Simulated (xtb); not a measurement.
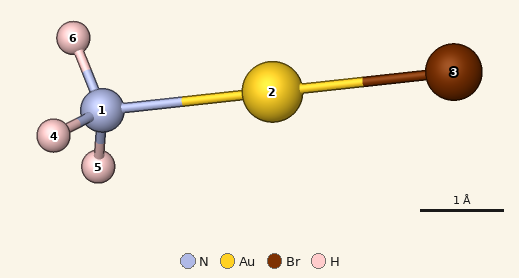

Fig. 1: The structure (ball-and-stick view, seen at a tilt; atoms are numbered from 1 in the order of the input). Sticks mark near contacts. Bond lengths as drawn: Au–Br 2.34 Å, Au–N 2.20 Å and H–N 1.01 Å.

## Frequency calculation, with input and output: AuNH$_{3}$Br

AuNH$_{3}$Br, computed with GFN2-xTB (xtb 6.7.1 later snapshot).

The geometry was optimised with GFN2-xTB.

## Input (geom.xyz)
```
6
start
N     -0.89685700     0.00245900     0.27249900
Au     1.20222900    -0.02803100    -0.37831200
Br     3.44071100    -0.06051800    -1.07216500
H     -1.32640400    -0.90346300     0.12396400
H     -1.41930500     0.69577500    -0.25059500
H     -0.95827400     0.22977900     1.25830900
```

## File .CHRG
```
0
```

## File .UHF
```
0
```

Machine: 1 thread of Arm Neoverse V2, 24 GiB of memory available, shared host.

Run as:
```bash
xtb geom.xyz --ptb --raman --hess -P 1 | tee run.log
```

## What the program printed
```
* xtb version 6.7.1
   ID    Z sym.   atoms
    1    7 N      1
    2   79 Au     2
    3   35 Br     3
    4    1 H      4-6

           -------------------------------------------------
          |                Calculation Setup                |
           -------------------------------------------------

          program call               : xtb geom.xyz --ptb --raman --hess -P 1
          coordinate file            : geom.xyz
          omp threads                :                     1

           -------------------------------------------------
          |                 G F N 2 - x T B                 |
           -------------------------------------------------

      * Hamiltonian:
        H0-scaling (s, p, d)           1.850000    2.230000    2.230000
        zeta-weighting                 0.500000
      * Dispersion:
        s8                             2.700000
        a1                             0.520000
        a2                             5.000000
        s9                             5.000000
      * Repulsion:
        kExp                           1.500000    1.000000
        rExp                           1.000000
      * Coulomb:
        alpha                          2.000000
        third order                    shell-resolved
        anisotropic                    true
        a3                             3.000000
        a5                             4.000000
        cn-shift                       1.200000
        cn-exp                         4.000000
        max-rad                        5.000000

          ...................................................
          :                      SETUP                      :
          :.................................................:
          :  # basis functions                  27          :
          :  # atomic orbitals                  25          :
          :  # shells                           11          :
          :  # electrons                        26          :
          :  max. iterations                   250          :
          :  Hamiltonian                  GFN2-xTB          :
          :  restarted?                      false          :
          :  GBSA solvation                  false          :
          :  PC potential                    false          :
          :  electronic temp.          300.0000000     K    :
          :  accuracy                    1.0000000          :
          :  -> integral cutoff          0.2500000E+02      :
          :  -> integral neglect         0.1000000E-07      :
          :  -> SCF convergence          0.1000000E-05 Eh   :
          :  -> wf. convergence          0.1000000E-03 e    :
          :  Broyden damping             0.4000000          :
          :  net charge                          0          :
          :  unpaired electrons                  0          :
          ...................................................

 iter      E             dE          RMSdq      gap      omega  full diag
   1    -12.4061296 -0.124061E+02  0.540E+00    7.06       0.0  T
   2    -12.5004578 -0.943282E-01  0.293E+00    5.98       1.0  T
   3    -12.5011682 -0.710433E-03  0.205E+00    5.85       1.0  T
   4    -12.5020637 -0.895499E-03  0.695E-01    5.64       1.0  T
   5    -12.5023722 -0.308504E-03  0.346E-01    5.70       1.0  T
   6    -12.5024964 -0.124147E-03  0.210E-01    5.71       1.0  T
   7    -12.5025061 -0.974835E-05  0.583E-02    5.71       1.0  T
   8    -12.5025147 -0.852934E-05  0.987E-03    5.70       4.1  T
   9    -12.5025148 -0.917421E-07  0.370E-03    5.70      11.0  T
  10    -12.5025148 -0.292682E-08  0.430E-04    5.70      94.9  T
  11    -12.5025148 -0.456275E-10  0.115E-04    5.70     354.6  T

   *** convergence criteria satisfied after 11 iterations ***

         #    Occupation            Energy/Eh            Energy/eV
      -------------------------------------------------------------
         1        2.0000           -0.7788079             -21.1924
       ...           ...                  ...                  ...
         7        2.0000           -0.4095812             -11.1453
         8        2.0000           -0.4074730             -11.0879
         9        2.0000           -0.4074730             -11.0879
        10        2.0000           -0.4058769             -11.0445
        11        2.0000           -0.3909809             -10.6391
        12        2.0000           -0.3522386              -9.5849
        13        2.0000           -0.3522386              -9.5849 (HOMO)
        14                         -0.1426263              -3.8811 (LUMO)
        15                          0.0085425               0.2325
        16                          0.0127617               0.3473
        17                          0.0127619               0.3473
        18                          0.1123670               3.0577
       ...                                ...                  ...
        25                          1.1129642              30.2853
      -------------------------------------------------------------
                  HL-Gap            0.2096123 Eh            5.7038 eV
             Fermi-level           -0.2474325 Eh           -6.7330 eV

 SCC (total)                   0 d,  0 h,  0 min,  0.003 sec
 SCC setup                      ...        0 min,  0.000 sec (  1.931%)
 Dispersion                     ...        0 min,  0.000 sec (  0.738%)
 classical contributions        ...        0 min,  0.000 sec (  0.172%)
 integral evaluation            ...        0 min,  0.000 sec ( 15.874%)
 iterations                     ...        0 min,  0.001 sec ( 55.799%)
 molecular gradient             ...        0 min,  0.001 sec ( 22.780%)
 printout                       ...        0 min,  0.000 sec (  2.423%)

         :::::::::::::::::::::::::::::::::::::::::::::::::::::
         ::                     SUMMARY                     ::
         :::::::::::::::::::::::::::::::::::::::::::::::::::::
         :: total energy             -12.442181040405 Eh    ::
         :: gradient norm              0.000004442463 Eh/a0 ::
         :: HOMO-LUMO gap              5.703840545018 eV    ::
         ::.................................................::
         :: SCC energy               -12.502514894192 Eh    ::
         :: -> isotropic ES            0.045046627918 Eh    ::
         :: -> anisotropic ES          0.002463649479 Eh    ::
         :: -> anisotropic XC         -0.002795865743 Eh    ::
         :: -> dispersion             -0.002690712544 Eh    ::
         :: repulsion energy           0.060333853787 Eh    ::
         :: add. restraining           0.000000000000 Eh    ::
         :: total charge              -0.000000000000 e     ::
         :::::::::::::::::::::::::::::::::::::::::::::::::::::

           -------------------------------------------------
          |                Numerical Hessian                |
           -------------------------------------------------
step length          :   0.00500
SCC accuracy         :   0.30000
Hessian scale factor :   1.00000
frozen atoms in %    :   0.00000    0
RMS gradient         :   0.00000
estimated CPU  time      0.00 min
Hessian matrix computed using GFN2-xTB.

           -------------------------------------------------
          |                      P T B                      |
           -------------------------------------------------

                              @@@ @

Calculating vibrational intensities using PTB ...
estimated CPU  time      0.01 min
... done.

writing file <hessian>, containing the non-mass-weighted Hessian matrix in atomic units (Eₕ/Bohr²).

 projected vibrational frequencies (cm⁻¹)
eigval :       -0.00    -0.00    -0.00    -0.00    -0.00     0.00
eigval :       77.75    77.86   205.21   324.17   491.20   491.28
eigval :     1211.54  1523.27  1523.35  3434.79  3452.72  3452.77
           -------------------------------------------------
          |                Property Printout                |
           -------------------------------------------------

    * Orbital Energies and Occupations

         #    Occupation            Energy/Eh            Energy/eV
      -------------------------------------------------------------
         1        2.0000           -0.7788084             -21.1925
         2        2.0000           -0.6859647             -18.6661
         3        2.0000           -0.5941636             -16.1680
         4        2.0000           -0.5941636             -16.1680
         5        2.0000           -0.5238503             -14.2547
         6        2.0000           -0.4095823             -11.1453
         7        2.0000           -0.4095822             -11.1453
         8        2.0000           -0.4074740             -11.0879
         9        2.0000           -0.4074740             -11.0879
        10        2.0000           -0.4058775             -11.0445
        11        2.0000           -0.3909817             -10.6392
        12        2.0000           -0.3522392              -9.5849
        13        2.0000           -0.3522392              -9.5849 (HOMO)
        14                         -0.1426266              -3.8811 (LUMO)
        15                          0.0085432               0.2325
        16                          0.0127611               0.3472
        17                          0.0127613               0.3473
        18                          0.1123664               3.0576
        19                          0.1123664               3.0576
        20                          0.1208267               3.2879
        21                          0.1208267               3.2879
        22                          0.1334971               3.6326
        23                          0.1334981               3.6327
        24                          0.1869125               5.0861
        25                          1.1129637              30.2853
      -------------------------------------------------------------
                  HL-Gap            0.2096126 Eh            5.7038 eV
             Fermi-level           -0.2474329 Eh           -6.7330 eV

     #   Z          covCN         q      C6AA      α(0)
     1   7          3.367    -0.334    28.575     7.939
     2  79          1.699     0.201   278.309    31.957
     3  35          0.913    -0.448   197.758    22.674
     4   1          0.860     0.194     1.139     1.672
     5   1          0.860     0.194     1.139     1.672
     6   1          0.860     0.194     1.139     1.672
Molecule has the following symmetry elements: (C3) 3*(sigma)
It seems to be the C3v point group

 Mol. C6AA /au·bohr⁶  :       1534.433943
 Mol. C8AA /au·bohr⁸  :      97412.296230
 Mol. α(0) /au        :         67.585276

Wiberg/Mayer (AO) data.
largest (>0.10) Wiberg bond orders for each atom

 ---------------------------------------------------------------------------
     #   Z sym  total        # sym  WBO       # sym  WBO       # sym  WBO
 ---------------------------------------------------------------------------
     1   7      3.334 --     4      0.961     5      0.961     6      0.961
                             2      0.388
     2  79      1.229 --     3      0.845     1      0.388
     3  35      0.909 --     2      0.845
     4   1      0.962 --     1      0.961
     5   1      0.962 --     1      0.961
     6   1      0.962 --     1      0.961
 ---------------------------------------------------------------------------

Topologies differ in total number of bonds
Writing topology from bond orders to xtbtopo.mol

molecular dipole:
                 x           y           z       tot (Debye)
 q only:       -3.248       0.047       1.007
   full:       -4.508       0.065       1.398      11.999
molecular quadrupole (traceless):
                xx          xy          yy          xz          yz          zz
 q only:      -15.757       0.458       9.084       7.754      -0.143       6.673
  q+dip:      -25.707       0.724      14.817      12.637      -0.225      10.890
   full:      -25.446       0.718      14.667      12.510      -0.224      10.780

           -------------------------------------------------
          |               Frequency Printout                |
           -------------------------------------------------
 projected vibrational frequencies (cm⁻¹)
eigval :       -0.00    -0.00    -0.00    -0.00    -0.00     0.00
eigval :       77.75    77.86   205.21   324.17   491.20   491.28
eigval :     1211.54  1523.27  1523.35  3434.79  3452.72  3452.77
 reduced masses (amu)
    1:      2.52    2:      8.69    3:     12.05    4:     46.53    5:     81.74    6:      1.66
    7:      4.75    8:      4.75    9:     29.82   10:      5.12   11:      1.12   12:      1.12
   13:      1.18   14:      1.07   15:      1.07   16:      1.02   17:      1.09   18:      1.09
 IR intensities (km·mol⁻¹)
    1:      4.36    2:      2.61    3:      3.18    4:      0.05    5:      1.08    6:      2.21
    7:      8.42    8:      8.33    9:      2.58   10:     21.43   11:     58.60   12:     60.23
   13:    158.82   14:     34.98   15:     33.97   16:     39.34   17:    128.04   18:    127.05
 Raman intensities (Ä⁴*amu⁻¹)
    1:      0.91    2:      0.55    3:      0.67    4:      0.01    5:      0.23    6:      0.48
    7:      0.08    8:      0.09    9:      8.33   10:      6.87   11:      1.32   12:      1.25
   13:      0.07   14:      3.96   15:      3.95   16:    224.06   17:     25.42   18:     25.78
 output can be read by thermo (or use thermo option).
 writing <g98.out> molden fake output.
 recommended (thermochemical) frequency scaling factor: 1.0
           -------------------------------------------------
          |             Thermodynamic Functions             |
           -------------------------------------------------

c3v symmetry found (for desy threshold:  0.10E+00) used in thermo

          ...................................................
          :                      SETUP                      :
          :.................................................:
          :  # frequencies                          12      :
          :  # imaginary freq.                       0      :
          :  linear?                             false      :
          :  only rotor calc.                    false      :
          :  symmetry                              c3v      :
          :  rotational number                       3      :
          :  scaling factor                  1.0000000      :
          :  rotor cutoff                   50.0000000 cm⁻¹ :
          :  imag. cutoff                  -20.0000000 cm⁻¹ :
          :.................................................:

    mode    ω/cm⁻¹     T·S(HO)/kcal·mol⁻¹    T·S(FR)/kcal·mol⁻¹   T·S(vib)
   ------------------------------------------------------------------------
       1     77.75    -1.17673 ( 85.40%)    -0.92554 ( 14.60%)    -1.14005
       2     77.86    -1.17591 ( 85.47%)    -0.92513 ( 14.53%)    -1.13947
       3    205.21    -0.62190 ( 99.65%)    -0.63817 (  0.35%)    -0.62196
   ------------------------------------------------------------------------

   temp. (K)  partition function   enthalpy   heat capacity  entropy
                                   cal/mol     cal/K/mol   cal/K/mol   J/K/mol
 298.15  VIB   25.1                 1873.508      9.976     12.442
         ROT  0.190E+05              888.727      2.981     22.562
         INT  0.477E+06             2762.235     12.957     35.004
         TR   0.154E+27             1481.212      4.968     42.932
         TOT                        4243.4478    17.9248    77.9356   326.0824

       T/K    H(0)-H(T)+PV         H(T)/Eh          T*S/Eh         G(T)/Eh
   ------------------------------------------------------------------------
    298.15    0.676236E-02    0.438189E-01    0.370297E-01    0.678916E-02
   ------------------------------------------------------------------------

         :::::::::::::::::::::::::::::::::::::::::::::::::::::
         ::                  THERMODYNAMIC                  ::
         :::::::::::::::::::::::::::::::::::::::::::::::::::::
         :: total free energy         -12.435391878581 Eh   ::
         ::.................................................::
         :: total energy              -12.442181040422 Eh   ::
         :: zero point energy           0.037056502030 Eh   ::
         :: G(RRHO) w/o ZPVE           -0.030267340189 Eh   ::
         :: G(RRHO) contrib.            0.006789161841 Eh   ::
         :::::::::::::::::::::::::::::::::::::::::::::::::::::

           -------------------------------------------------
          | TOTAL ENERGY              -12.442181040422 Eh   |
          | TOTAL ENTHALPY            -12.398362173820 Eh   |
          | TOTAL FREE ENERGY         -12.435391878581 Eh   |
          | GRADIENT NORM               0.000003965195 Eh/α |
          | HOMO-LUMO GAP               5.703848736056 eV   |
           -------------------------------------------------

------------------------------------------------------------------------
------------------------------------------------------------------------
 total:
 *  cpu-time:     0 d,  0 h,  0 min,  0.506 sec
 * ratio c/w:     1.000 speedup
 SCF:
 *  cpu-time:     0 d,  0 h,  0 min,  0.003 sec
 * ratio c/w:     0.992 speedup
 analytical hessian:
 *  cpu-time:     0 d,  0 h,  0 min,  0.497 sec
 * ratio c/w:     1.000 speedup
```

## File vibspectrum
```
$vibrational spectrum
#  mode     symmetry     wave number   IR intensity   Raman activity   Raman scatt. cross-section   selection rules
#                           (cm⁻¹)      (km*mol⁻¹)      (Å⁴*amu⁻¹)             (Å²*sr⁻¹)              IR     RAMAN
     1                      -0.00         0.00000         0.00000             0.00000E+00              -       -
     2                      -0.00         0.00000         0.00000             0.00000E+00              -       -
     3                      -0.00         0.00000         0.00000             0.00000E+00              -       -
     4                      -0.00         0.00000         0.00000             0.00000E+00              -       -
     5                      -0.00         0.00000         0.00000             0.00000E+00              -       -
     6                       0.00         0.00000         0.00000             0.00000E+00              -       -
     7        a             77.75         8.42094         0.08402             0.28313E-14             YES     YES
     8        a             77.86         8.33192         0.08720             0.29310E-14             YES     YES
     9        a            205.21         2.57754         8.33286             0.51579E-13             YES     YES
    10        a            324.17        21.43258         6.86773             0.20864E-13             YES     YES
    11        a            491.20        58.60197         1.31763             0.22249E-14             YES     YES
    12        a            491.28        60.23091         1.25426             0.21174E-14             YES     YES
    13        a           1211.54       158.82181         0.07301             0.38918E-16             YES     YES
    14        a           1523.27        34.98247         3.96248             0.15643E-14             YES     YES
    15        a           1523.35        33.97342         3.94620             0.15578E-14             YES     YES
    16        a           3434.79        39.34102       224.06291             0.24962E-13             YES     YES
    17        a           3452.72       128.03630        25.41829             0.28044E-14             YES     YES
    18        a           3452.77       127.05060        25.77851             0.28441E-14             YES     YES
$end
```

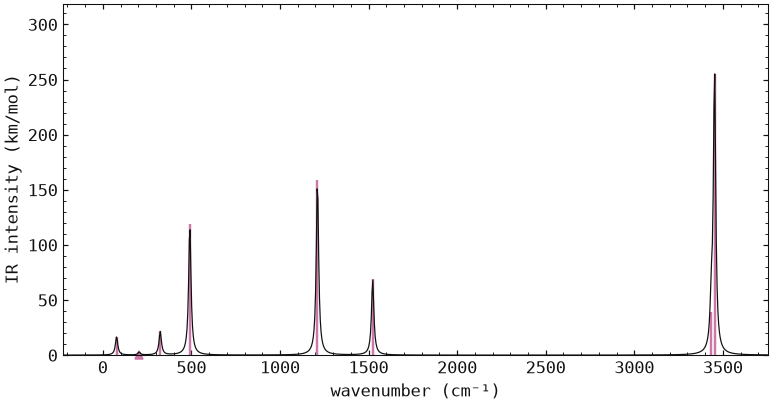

Fig. 2: Harmonic infrared spectrum, unscaled: sticks (degenerate modes added up, dark ones marked on the axis) with a Lorentzian envelope of 16 cm⁻¹ full width, scaled to the tallest stick. 12 modes from 78 to 3453 cm⁻¹, none imaginary. The strongest line is at 3453 cm⁻¹ (255 km/mol). All modes, in cm⁻¹ (km/mol): 78 (8.4), 78 (8.3), 205 (2.6), 324 (21), 491 (59), 491 (60), 1212 (159), 1523 (35), 1523 (34), 3435 (39), 3453 (128), 3453 (127).

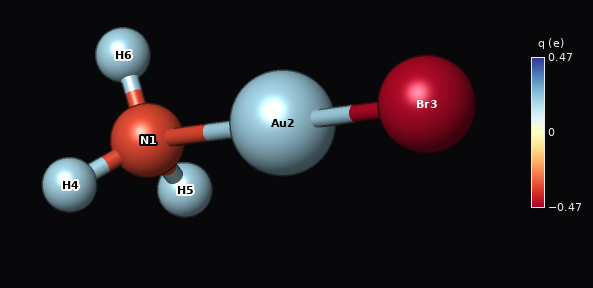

Fig. 3: Mulliken charges, as the colour of each atom (ball-and-stick view, seen at a tilt; atoms are numbered from 1 in the order of the input). By element: N −0.33, Au +0.20, Br −0.45 and H +0.19 e.

## Key numbers

```csv
quantity,value
outcome,converged
electrons treated,26
total energy,−12.442181 hartree
dispersion energy,−0.002691 hartree
basis functions,27
HOMO,−9.58 eV
LUMO,−3.88 eV
zero-point energy,0.037057 hartree
dipole moment,12.00 D
"wavenumbers, lowest and highest",78 and 3453 cm⁻¹
wall time,0.52 s
peak memory,0.073 GiB
```
